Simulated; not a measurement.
# RbRe3: a trial structure relaxed

Aim: relax RbRe3 from this start, BiF3 (D0_3) type (Fm-3m, No. 225), and see where it ends.

Method: DFT PBE, scalar-relativistic, plane waves, PAW.

### Step 1. Starting point

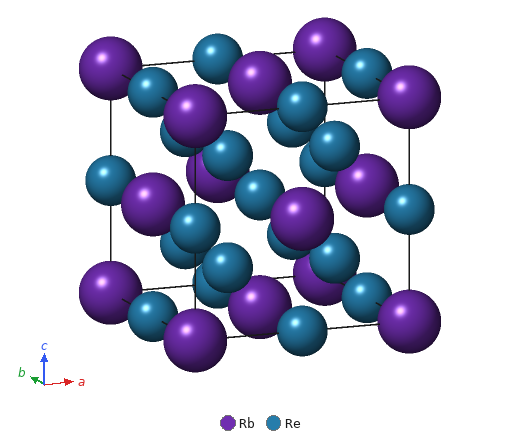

The starting structure, seen slightly off an axis (rubidium purple, rhenium blue). Atoms on the faces are drawn again on the opposite ones. The cell drawn here is the conventional one.

Structure file:

```cif
data_structure
_symmetry_space_group_name_H-M 'P 1'
_symmetry_Int_Tables_number 1
_cell_length_a 5.1413
_cell_length_b 5.1413
_cell_length_c 5.1413
_cell_angle_alpha 60.000
_cell_angle_beta 60.000
_cell_angle_gamma 60.000
_cell_volume 96.09
loop_
_atom_site_label
_atom_site_type_symbol
_atom_site_fract_x
_atom_site_fract_y
_atom_site_fract_z
_atom_site_occupancy
Rb1 Rb 0.00000 0.00000 0.00000 1
Re1 Re 0.50000 0.50000 0.50000 1
Re2 Re 0.25000 0.25000 0.25000 1
Re3 Re 0.75000 0.75000 0.75000 1
```

This is candidate A: BiF3 (D0_3) type (Fm-3m, No. 225).

### Step 2. Probe: one point at the start (candidate A)

The input, input.yaml:

```yaml
crystal:
  lattice:
    - [0.0, 3.6354340251, 3.6354340251]
    - [3.6354340251, 0.0, 3.6354340251]
    - [3.6354340251, 3.6354340251, 0.0]
  atoms:
    - { symbol: Rb, position: [0.0, 0.0, 0.0] }
    - { symbol: Re, position: [0.5, 0.5, 0.5] }
    - { symbol: Re, position: [0.25, 0.25, 0.25] }
    - { symbol: Re, position: [0.75, 0.75, 0.75] }
basis:
  ecutwfc: 420
kpoints:
  mp_grid: { grid: [4, 4, 4] }
hamiltonian:
  xc: pbe
scf:
  occupations: { method: gaussian, width: 0.1 }
  lower_state_search: "off"
output:
  forces: true
  stress: true
  eigenvalues: true
```

Started as:

```bash
dft run input.yaml --threads 1 --pin off --max-ram 2560MiB --backend cpu --events-out ev --progress --plain --runs-dir out
```

What it wrote, cut to the lines that bear on the results:

```text
Warning: RAYON_NUM_THREADS=1 ignored (pool sized by the plan → 1); use --threads N
[...]
Pseudopotentials: kind: paw
Pseudopotential: Rb, paw, valence charge 9, recommended cutoff 420 eV (normal), Rb.paw
Pseudopotential: Re, paw, valence charge 15, recommended cutoff 420 eV (normal), Re.paw
Functional definition: PBE
[...]
Crystal: 4 atoms, lattice volume = 96.095 Å³
Basis set: ecut = 420 eV, 1893 PW (Γ), exchange–correlation on 72×72×72 points (8 copies of the dense FFT grid, shifted against one another)
Bands: 33, of which v1, the nominal top of the filled ones, is band 27 counted from 1 (26 counted from 0)
Symmetry: 48 space group operations
Space group: Fm-3m (ITA 225), of the structure as read, at distance tolerance 4.6e-5 Å
k-points: 8 of 64
[...]
SCF iter   1: F=—  HF=-35860.571607 eV  |F-HF|=—  |Δ(HF+E_count)|=         —  Δρ=5.62e-3  dr2=6.21e-2  ethr=1.77e-3  ⟨swp⟩=5.2  Hψ=1004  notcnv=0
[...]
SCF iter   6: F=-35860.567226 eV  HF=-35860.567226 eV  |F-HF|=5.49e-8  |Δ(HF+E_count)|=   5.00e-8  Δρ=7.30e-6  dr2=9.59e-8  ethr=1.85e-10  ⟨swp⟩=7.6  Hψ=1182  notcnv=0
[...]
SCF converged after 6 iterations
Free energy (F): -35860.567226 eV
[...]
E sigma→0 (E₀):  -35860.546397 eV
Entropy (-TS):   -0.041660 eV (-10.415 meV/atom)
Fermi energy:    12.381443 eV
[...]
--- Forces (eV/Å), atoms counted from 1 ---
  atom   1  Rb    -0.00000000    -0.00000000    -0.00000000
  atom   2  Re     0.00000000    -0.00000000    -0.00000000
  atom   3  Re    -0.00000000     0.00000000     0.00000000
  atom   4  Re    -0.00000000    -0.00000000    -0.00000000
[...]
--- Stress (GPa, compression-positive) ---
      -27.243354      -0.000000       0.000000
        0.000000     -27.243354       0.000000
        0.000000       0.000000     -27.243354
  P = ⅓ Tr σ = -27.2434 GPa (-272.434 kbar)
--- Band table (eV; the first three rows and the last of 8) ---
[...]
```

Wall time 1.7 s (1 thread of Arm Neoverse V1, shared host); peak memory 0.32 GiB.

The probe gives pressure -27.2 GPa, largest force 0.00 eV/Å, gap on this mesh none (metal). Stress or forces are large, so a loose relaxation on a coarse mesh comes first.

### Step 3. Coarse relaxation (candidate A)

Edit input.yaml of step 2 so:

```diff
@@ -23 +23,6 @@
   eigenvalues: true
+relax:
+  adjacent_minimum: "off"
+  f_tol: 0.04
+  max_steps: 70
+  cell: { stress_tol: 0.4 }
```

Started as:

```bash
dft run input.yaml --threads 1 --pin off --max-ram 2560MiB --backend cpu --events-out ev --progress --plain --runs-dir out
```

What it wrote:

```text
Warning: RAYON_NUM_THREADS=1 ignored (pool sized by the plan → 1); use --threads N
Engine: dft, aarch64-unknown-linux-gnu
Pseudopotentials: kind: paw
Pseudopotential: Rb, paw, valence charge 9, recommended cutoff 420 eV (normal), Rb.paw
Pseudopotential: Re, paw, valence charge 15, recommended cutoff 420 eV (normal), Re.paw
Functional definition: PBE
  parameter kappa = 0.804
  parameter beta = 0.06672455060314922
  exchange = pbe_x(kappa = kappa, mu = beta*pi^2/3)
  correlation = pbe_c(beta = beta)
Crystal: 4 atoms, lattice volume = 96.095 Å³
Basis set: ecut = 420 eV, 1893 PW (Γ), exchange–correlation on 72×72×72 points (8 copies of the dense FFT grid, shifted against one another)
Bands: 33, of which v1, the nominal top of the filled ones, is band 27 counted from 1 (26 counted from 0)
Symmetry: 48 space group operations
Space group: Fm-3m (ITA 225), of the structure as read, at distance tolerance 4.6e-5 Å
k-points: 8 of 64
Non-local potential: Rb, projectors of the file, l = 0: 3, l = 1: 2, l = 2: 2
Non-local potential: Re, projectors of the file, l = 0: 3, l = 1: 2, l = 2: 2, l = 3: 1
PAW form: soft (Blöchl's): semilocal exchange-correlation on the pseudo side does not see the compensation charge
PAW one-centre angular grid: Rb, 110 points (default); XC on 64 Gauss nodes
PAW one-centre angular grid: Re, 590 points (default); XC on 64 Gauss nodes
Initial density: superposition of atomic densities (neutral atoms: chi_scale 0, normalization atom), corrected by the library's trained network
Initial wavefunctions: pseudopotential atomic-orbital guess
Functional: x = pbe(κ = 0.804, μ = 0.2195149727645171), c = pbe(β = 0.06672455060314922)
SCF iter   1: F=—  HF=-35860.571607 eV  |F-HF|=—  |Δ(HF+E_count)|=         —  Δρ=5.62e-3  dr2=6.21e-2  ethr=1.77e-3  ⟨swp⟩=5.2  Hψ=1004  notcnv=0
preconditioner: auto → Kerker (q_TF=auto, 2.478 Å⁻¹)  [metal: Δε(μ)=0.062 eV  Ē_g=4.539 eV  σ=0.100 eV  W_gap=0.34  n_scr=26 (ndim 8)  ℏωp=20.0 eV  f_vac=0.000  D(μ)=8.14/eV (n_scr^D=112)]
SCF iter   2: F=—  HF=-35860.568421 eV  |F-HF|=—  |Δ(HF+E_count)|=   3.19e-3  Δρ=2.83e-3  dr2=1.37e-2  ethr=1.15e-4  ⟨swp⟩=1.1  Hψ=329  notcnv=0
SCF iter   3: F=—  HF=-35860.567216 eV  |F-HF|=—  |Δ(HF+E_count)|=   1.21e-3  Δρ=3.76e-4  dr2=1.62e-4  ethr=2.54e-5  ⟨swp⟩=1.8  Hψ=279  notcnv=0
SCF iter   4: F=—  HF=-35860.567205 eV  |F-HF|=—  |Δ(HF+E_count)|=   1.08e-5  Δρ=9.31e-5  dr2=9.38e-6  ethr=3.00e-7  ⟨swp⟩=2.0  Hψ=365  notcnv=0
SCF iter   5: F=—  HF=-35860.567227 eV  |F-HF|=—  |Δ(HF+E_count)|=   2.16e-5  Δρ=2.34e-5  dr2=9.94e-7  ethr=1.74e-8  ⟨swp⟩=2.0  Hψ=341  notcnv=0
SCF iter   6: F=-35860.567226 eV  HF=-35860.567226 eV  |F-HF|=5.49e-8  |Δ(HF+E_count)|=   5.00e-8  Δρ=7.30e-6  dr2=9.59e-8  ethr=1.85e-10  ⟨swp⟩=7.6  Hψ=1182  notcnv=0
SCF 1 converged in 6 iterations: F = -35860.567226 eV  dr2 = 9.59e-8
relax step   1: F+E_penalty+E_count = -35860.56722641 eV  Δ(F+E_penalty+E_count) = +0.000e0 eV  max|allowed force component| = 2.544e-17 eV/Å  Δτ_max = 0.0000 Å  P = -27.243 GPa  Ω = 96.095 Å³  (6 SCF iters, dr2 threshold 1.00e-7 eV, accepted)
Crystal: 4 atoms, lattice volume = 82.715 Å³
Basis set: ecut = 420 eV, 1639 PW (Γ), exchange–correlation on 72×72×72 points (8 copies of the dense FFT grid, shifted against one another)
Initial density: handed on by an earlier stage of this run
Initial wavefunctions: those handed on with the density
iter 1 solved again at ethr=1.07e-4 eV; its pass at ethr=3.10e-3 eV (dr2=5.76e-2 eV) is discarded
SCF iter   1: F=—  HF=-35862.721486 eV  |F-HF|=—  |Δ(HF+E_count)|=         —  Δρ=8.19e-3  dr2=5.79e-2  ethr=1.07e-4  ⟨swp⟩=1.0  Hψ=1396  notcnv=0
preconditioner: auto → none  [insulator: Δε(μ)=0.198 eV  Ē_g=5.139 eV  σ=0.100 eV  W_gap=0.84  n_scr=14 (ndim 8)  ℏωp=21.6 eV  f_vac=0.000  D(μ)=2.46/eV (n_scr^D=14)  ε∞_Penn≈18.7]
SCF iter   2: F=—  HF=-35862.703084 eV  |F-HF|=—  |Δ(HF+E_count)|=   1.84e-2  Δρ=2.83e-3  dr2=4.36e-3  ethr=1.07e-4  ⟨swp⟩=2.0  Hψ=420  notcnv=0
SCF iter   3: F=—  HF=-35862.702911 eV  |F-HF|=—  |Δ(HF+E_count)|=   1.73e-4  Δρ=1.12e-3  dr2=7.53e-4  ethr=8.08e-6  ⟨swp⟩=1.6  Hψ=273  notcnv=0
SCF iter   4: F=—  HF=-35862.702934 eV  |F-HF|=—  |Δ(HF+E_count)|=   2.22e-5  Δρ=1.92e-4  dr2=3.46e-5  ethr=1.39e-6  ⟨swp⟩=2.1  Hψ=328  notcnv=0
SCF iter   5: F=—  HF=-35862.702932 eV  |F-HF|=—  |Δ(HF+E_count)|=   1.37e-6  Δρ=3.58e-5  dr2=6.27e-7  ethr=6.41e-8  ⟨swp⟩=2.0  Hψ=376  notcnv=0
SCF iter   6: F=-35862.702932 eV  HF=-35862.702932 eV  |F-HF|=7.79e-9  |Δ(HF+E_count)|=   1.55e-7  Δρ=4.59e-6  dr2=1.24e-8  ethr=7.41e-10  ⟨swp⟩=5.5  Hψ=1047  notcnv=0
SCF 2 converged in 6 iterations: F = -35862.702932 eV  dr2 = 1.24e-8
relax step   2: F+E_penalty+E_count = -35862.70293228 eV  Δ(F+E_penalty+E_count) = -2.136e0 eV  max|allowed force component| = 6.939e-17 eV/Å  Δτ_max = 0.0000 Å  P = -22.405 GPa  Ω = 82.715 Å³  energy of the carried Pulay correction = +5.202e-3 eV  (6 SCF iters, dr2 threshold 4.00e-7 eV, accepted)
Crystal: 4 atoms, lattice volume = 70.638 Å³
Basis set: ecut = 420 eV, 1411 PW (Γ), exchange–correlation on 72×72×72 points (8 copies of the dense FFT grid, shifted against one another)
iter 1 solved again at ethr=1.27e-4 eV; its pass at ethr=3.10e-3 eV (dr2=6.84e-2 eV) is discarded
SCF iter   1: F=—  HF=-35863.905681 eV  |F-HF|=—  |Δ(HF+E_count)|=         —  Δρ=8.81e-3  dr2=6.80e-2  ethr=1.27e-4  ⟨swp⟩=1.1  Hψ=1440  notcnv=0
preconditioner: auto → none  [insulator: Δε(μ)=0.393 eV  Ē_g=5.876 eV  σ=0.100 eV  W_gap=0.92  n_scr=14 (ndim 8)  ℏωp=23.4 eV  f_vac=0.000  D(μ)=1.01/eV (n_scr^D=0)  ε∞_Penn≈16.8]
SCF iter   2: F=—  HF=-35863.885095 eV  |F-HF|=—  |Δ(HF+E_count)|=   2.06e-2  Δρ=3.15e-3  dr2=3.53e-3  ethr=1.26e-4  ⟨swp⟩=2.0  Hψ=380  notcnv=0
SCF iter   3: F=—  HF=-35863.884853 eV  |F-HF|=—  |Δ(HF+E_count)|=   2.43e-4  Δρ=1.08e-3  dr2=3.32e-4  ethr=6.54e-6  ⟨swp⟩=2.1  Hψ=366  notcnv=0
SCF iter   4: F=—  HF=-35863.884919 eV  |F-HF|=—  |Δ(HF+E_count)|=   6.65e-5  Δρ=5.25e-5  dr2=1.10e-6  ethr=6.16e-7  ⟨swp⟩=1.0  Hψ=264  notcnv=0
iter 5 did not close the SCF: its close was put off for the readings that it lacked (scf_convergence_deferred on its scf_iter line)
SCF iter   5: F=-35863.884920 eV  HF=-35863.884920 eV  |F-HF|=4.04e-8  |Δ(HF+E_count)|=   5.54e-7  Δρ=1.48e-5  dr2=7.49e-8  ethr=2.04e-9  ⟨swp⟩=2.1  Hψ=499  notcnv=0
SCF iter   6: F=-35863.884920 eV  HF=-35863.884920 eV  |F-HF|=8.49e-9  |Δ(HF+E_count)|=   5.94e-9  Δρ=3.40e-6  dr2=1.02e-8  ethr=1.39e-10  ⟨swp⟩=2.4  Hψ=950  notcnv=0
SCF 3 converged in 6 iterations: F = -35863.884920 eV  dr2 = 1.02e-8
relax step   3: F+E_penalty+E_count = -35863.88491998 eV  Δ(F+E_penalty+E_count) = -1.182e0 eV  max|allowed force component| = 1.203e-16 eV/Å  Δτ_max = 0.0000 Å  P = -5.846 GPa  Ω = 70.638 Å³  energy of the carried Pulay correction = +1.062e-2 eV  (6 SCF iters, dr2 threshold 4.00e-7 eV, accepted)
Crystal: 4 atoms, lattice volume = 68.382 Å³
Basis set: ecut = 420 eV, 1363 PW (Γ), exchange–correlation on 72×72×72 points (8 copies of the dense FFT grid, shifted against one another)
iter 1 solved again at ethr=8.78e-6 eV; its pass at ethr=3.10e-3 eV (dr2=4.74e-3 eV) is discarded
SCF iter   1: F=—  HF=-35863.931934 eV  |F-HF|=—  |Δ(HF+E_count)|=         —  Δρ=2.09e-3  dr2=4.77e-3  ethr=8.78e-6  ⟨swp⟩=1.1  Hψ=1220  notcnv=0
preconditioner: auto → none  [insulator: Δε(μ)=0.354 eV  Ē_g=6.075 eV  σ=0.100 eV  W_gap=0.80  n_scr=14 (ndim 8)  ℏωp=23.8 eV  f_vac=0.000  D(μ)=0.83/eV (n_scr^D=0)  ε∞_Penn≈16.3]
SCF iter   2: F=—  HF=-35863.930709 eV  |F-HF|=—  |Δ(HF+E_count)|=   1.22e-3  Δρ=7.07e-4  dr2=1.98e-4  ethr=8.78e-6  ⟨swp⟩=2.0  Hψ=376  notcnv=0
SCF iter   3: F=—  HF=-35863.930707 eV  |F-HF|=—  |Δ(HF+E_count)|=   2.54e-6  Δρ=2.55e-4  dr2=1.46e-5  ethr=3.66e-7  ⟨swp⟩=2.0  Hψ=364  notcnv=0
SCF iter   4: F=—  HF=-35863.930711 eV  |F-HF|=—  |Δ(HF+E_count)|=   4.56e-6  Δρ=4.62e-5  dr2=1.55e-6  ethr=2.71e-8  ⟨swp⟩=2.2  Hψ=403  notcnv=0
iter 5 did not close the SCF: its close was put off for the readings that it lacked (scf_convergence_deferred on its scf_iter line)
SCF iter   5: F=-35863.930711 eV  HF=-35863.930711 eV  |F-HF|=6.42e-9  |Δ(HF+E_count)|=   3.48e-7  Δρ=6.89e-6  dr2=1.59e-8  ethr=2.86e-9  ⟨swp⟩=2.9  Hψ=491  notcnv=0
SCF iter   6: F=-35863.930711 eV  HF=-35863.930711 eV  |F-HF|=3.64e-11  |Δ(HF+E_count)|=  1.38e-10  Δρ=1.04e-6  dr2=2.01e-10  ethr=2.95e-11  ⟨swp⟩=2.1  Hψ=768  notcnv=0
SCF 4 converged in 6 iterations: F = -35863.930711 eV  dr2 = 2.01e-10
relax step   4: F+E_penalty+E_count = -35863.93071102 eV  Δ(F+E_penalty+E_count) = -4.579e-2 eV  max|allowed force component| = 1.804e-16 eV/Å  Δτ_max = 0.0000 Å  P = -0.325 GPa  Ω = 68.382 Å³  energy of the carried Pulay correction = +1.172e-2 eV  (6 SCF iters, dr2 threshold 4.00e-7 eV, accepted)
Basis set: ecut = 420 eV, 1363 PW (Γ), exchange–correlation on 64×64×64 points (8 copies of the dense FFT grid, shifted against one another)
Initial wavefunctions: pseudopotential atomic-orbital guess (no wavefunctions were taken with the density)
iter 1 solved again at ethr=2.33e-7 eV; its pass at ethr=3.10e-3 eV (dr2=1.26e-4 eV) is discarded
SCF iter   1: F=—  HF=-35863.922429 eV  |F-HF|=—  |Δ(HF+E_count)|=         —  Δρ=8.25e-4  dr2=5.65e-5  ethr=2.33e-7  ⟨swp⟩=3.2  Hψ=1696  notcnv=0
preconditioner: auto → none  [insulator: Δε(μ)=0.347 eV  Ē_g=6.087 eV  σ=0.100 eV  W_gap=0.79  n_scr=14 (ndim 8)  ℏωp=23.8 eV  f_vac=0.000  D(μ)=0.82/eV (n_scr^D=0)  ε∞_Penn≈16.2]
SCF iter   2: F=—  HF=-35863.922447 eV  |F-HF|=—  |Δ(HF+E_count)|=   1.83e-5  Δρ=3.92e-4  dr2=1.13e-5  ethr=1.05e-7  ⟨swp⟩=2.5  Hψ=371  notcnv=0
SCF iter   3: F=—  HF=-35863.922463 eV  |F-HF|=—  |Δ(HF+E_count)|=   1.62e-5  Δρ=3.14e-5  dr2=2.53e-7  ethr=2.09e-8  ⟨swp⟩=2.1  Hψ=467  notcnv=0
SCF iter   4: F=—  HF=-35863.922455 eV  |F-HF|=—  |Δ(HF+E_count)|=   7.89e-6  Δρ=7.98e-6  dr2=1.86e-8  ethr=4.69e-10  ⟨swp⟩=2.0  Hψ=472  notcnv=0
iter 5 did not close the SCF: its close was put off for the readings that it lacked (scf_convergence_deferred on its scf_iter line)
SCF iter   5: F=-35863.922455 eV  HF=-35863.922455 eV  |F-HF|=4.00e-10  |Δ(HF+E_count)|=   1.59e-9  Δρ=2.51e-6  dr2=1.59e-9  ethr=3.44e-11  ⟨swp⟩=2.0  Hψ=344  notcnv=0
SCF iter   6: F=-35863.922455 eV  HF=-35863.922455 eV  |F-HF|=3.64e-11  |Δ(HF+E_count)|=  8.73e-11  Δρ=5.63e-7  dr2=7.98e-11  ethr=2.95e-12  ⟨swp⟩=1.9  Hψ=841  notcnv=0
SCF 5 converged in 6 iterations: F = -35863.922455 eV  dr2 = 7.98e-11
relax step   5: F+E_penalty+E_count = -35863.92245532 eV  Δ(F+E_penalty+E_count) = +8.256e-3 eV  max|allowed force component| = 1.850e-16 eV/Å  Δτ_max = 0.0000 Å  P = -0.385 GPa  Ω = 68.382 Å³  stress off target by 3.85e-1 GPa  SCF on the basis re-selected at this cell (its energy is not comparable with the rows above)  (6 SCF iters)
basis re-selected at this cell: Δ(F+E_penalty+E_count) = +8.256e-3 eV, ΔP = -0.059 GPa vs the last step (what re-selecting the basis moved, of the pressure what is left beyond the Pulay correction that the steps carried, after the strain that the cell walked since its last selection, with what the two solves' SCF thresholds leave and, on support functions, any second-order correction that the steps lacked; it is no measure of the basis error at this ecutwfc). The dense FFT grid was sized anew with the basis: this SCF ran on 32×32×32 points, the steps before it on 36×36×36, so part of this shift can come from that change (see relax.cell in the input reference). This SCF's stress stands 3.85e-1 GPa from its target on what of the cell is left free (relax.cell.stress_tol is 4.00e-1 GPa) and its largest allowed force component is 1.85e-16 eV/Å (relax.f_tol is 4.00e-2 eV/Å): within both
SCF converged after 6 iterations
Free energy (F): -35863.922455 eV
Harris-Foulkes:  -35863.922455 eV  (|F-HF|=3.64e-11)
Internal energy: -35863.918375 eV  (E = F + TS)
E sigma→0 (E₀):  -35863.920415 eV
Entropy (-TS):   -0.004080 eV (-1.020 meV/atom)
Fermi energy:    19.343976 eV
--- Per-component energies (eV) ---
  E_band       = -374.217182
  E_kinetic    = 1810.290591
  E_local      = -3143.276100  (includes V_loc(G=0)·N_el)
  E_nonlocal   = 327.608107
  E_hartree    = 1071.913751
  E_xc         = -1338.754747
  E_vxc        = -1044.947648  (∫ρ·V_xc dr)
  E_paw        = -28596.167628  (= ΣΔE_a)
  E_vpaw       = -467.719840  (= ΣTr[D̂ρ^β])
  E_aug_tail   = -0.000226  (compensation charges beyond the density's cutoff)
  E_ewald      = -5995.532124
  E_smearing   = -0.004080  (= −TS)
  E_closure    = 0.000000  (closes the sum)
  Σ components = -35863.922455   (vs F -35863.922455, Δ=0.00e0)
--- Forces (eV/Å), atoms counted from 1 ---
  atom   1  Rb    -0.00000000     0.00000000    -0.00000000
  atom   2  Re     0.00000000    -0.00000000    -0.00000000
  atom   3  Re    -0.00000000    -0.00000000    -0.00000000
  atom   4  Re     0.00000000     0.00000000     0.00000000
  max |Σ_I F_I| component: 7.40e-17 eV/Å
--- Stress (GPa, compression-positive) ---
       -0.384599       0.000000       0.000000
        0.000000      -0.384599      -0.000000
        0.000000      -0.000000      -0.384599
  P = ⅓ Tr σ = -0.3846 GPa (-3.846 kbar)
--- Band table (eV; the first three rows and the last of 8) ---
  k-point 0: bands = ["-60.7919", "-60.7342", "-60.7099", "-22.7794", "-22.7794", "-22.7794", "-22.6792", "-22.6792", "-22.6792", "-22.4015", "-22.4015", "-22.4015", "-7.5503", "7.6211", "7.6211", "7.6211", "12.0324", "14.5227", "14.5227", "16.7226", "16.7226", "16.7226", "17.9339", "17.9339", "17.9339", "19.4007", "19.4007", "19.4007", "20.5844", "20.5844", "21.0068", "21.0068", "24.5679"]
  k-point 1: bands = ["-60.7828", "-60.7359", "-60.7173", "-22.8153", "-22.8153", "-22.8096", "-22.6503", "-22.6503", "-22.6125", "-22.4430", "-22.3943", "-22.3943", "-7.5181", "7.3312", "7.6158", "7.6158", "13.3993", "15.2263", "15.2263", "15.8049", "16.4641", "16.4641", "17.4165", "17.7605", "17.7605", "18.9287", "18.9287", "19.7421", "20.4465", "20.4465", "21.2539", "21.2539", "21.9379"]
  k-point 2: bands = ["-60.7700", "-60.7399", "-60.7261", "-22.8407", "-22.8407", "-22.7915", "-22.6329", "-22.6328", "-22.6328", "-22.4457", "-22.3865", "-22.3865", "-7.4871", "7.1565", "7.6146", "7.6146", "15.1659", "15.8276", "16.0430", "16.0430", "16.2060", "16.7980", "16.7980", "17.5187", "17.5187", "17.6845", "17.6845", "18.0683", "20.3813", "20.3813", "21.5757", "21.5757", "22.5006"]
  k-point 7: bands = ["-60.7563", "-60.7399", "-60.7399", "-22.9181", "-22.8038", "-22.8038", "-22.6978", "-22.5669", "-22.5664", "-22.4274", "-22.4274", "-22.3796", "-7.4742", "7.4283", "7.4283", "7.6790", "14.3499", "15.0813", "15.0813", "16.3093", "16.4562", "17.0263", "17.0263", "18.0501", "18.0501", "18.4039", "18.4368", "18.8748", "20.5850", "20.5850", "21.2166", "21.8292", "21.8635"]
--- Relaxed structure (4 steps of the walk, 4 accepted, 1 SCFs on fresh bases) ---
  F+E_penalty+E_count = -35863.92245532 eV   max|allowed force component| = 1.850e-16 eV/Å   (the final SCF, on the basis selected at the relaxed cell)
  cell:  # Å, volume = 68.3821 Å³
    - [1.8470709400464754e-34, 3.2456677454050773, 3.2456677454050773]
    - [3.2456677454050773, 1.1974125699182814e-33, 3.2456677454050773]
    - [3.2456677454050773, 3.2456677454050773, 8.343671703866528e-34]
  atoms:
    - { symbol: Rb, position: [3.048914651957886e-35, -6.3047692124197e-35, -3.7663063347715065e-35] }
    - { symbol: Re, position: [0.5, 0.5, 0.5] }
    - { symbol: Re, position: [0.25, 0.25, 0.25] }
    - { symbol: Re, position: [0.75, 0.75, 0.75] }
```

It took 8.7 s on 1 thread of Arm Neoverse V1, shared host; peak memory 0.34 GiB.

Step by step:

```
step  energy from step 1 (eV/cell)  largest force component (eV/Å)  pressure (GPa)  volume (Å³)
   1                        0.0000                          0.0000          -27.24        96.09
   2                       -2.1357                          0.0000          -22.40        82.71
   3                       -3.3177                          0.0000           -5.85        70.64
   4                       -3.3635                          0.0000           -0.33        68.38
   5                       -3.3552                          0.0000           -0.38        68.38
```

Step 1 is the start. Step 5 repeats the geometry before it on a plane-wave basis chosen anew for that cell, so its energy need not be comparable with the rows above.

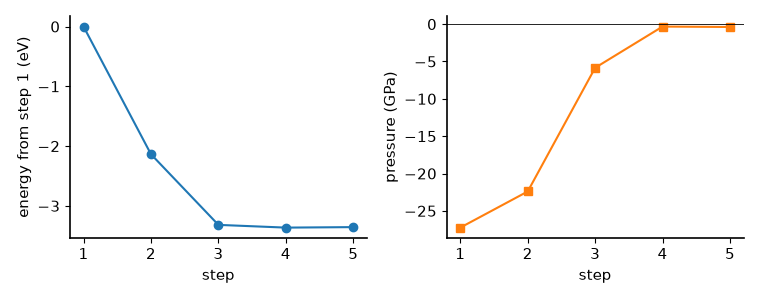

Energy and pressure along the relaxation.

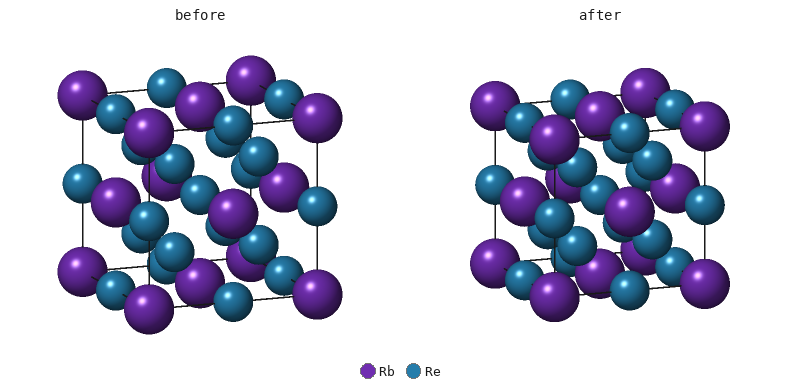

Before and after, at one scale.

Lengths and angles in the start's conventional setting:

|  | before | after | change |
| --- | --- | --- | --- |
| a (Å) | 7.271 | 6.491 | -10.7 % |
| b (Å) | 7.271 | 6.491 | -10.7 % |
| c (Å) | 7.271 | 6.491 | -10.7 % |
| volume (Å³/atom) | 24.02 | 17.10 | -28.8 % |
| shortest distance (Å) | 3.148 | 2.811 | -10.7 % |
| space group (0.01 Å) | Fm-3m | Fm-3m | same |

Forces and stress were held to the start's 48 operations: a distortion of lower symmetry was not tested.

(Part 1 of 2 ends here.)
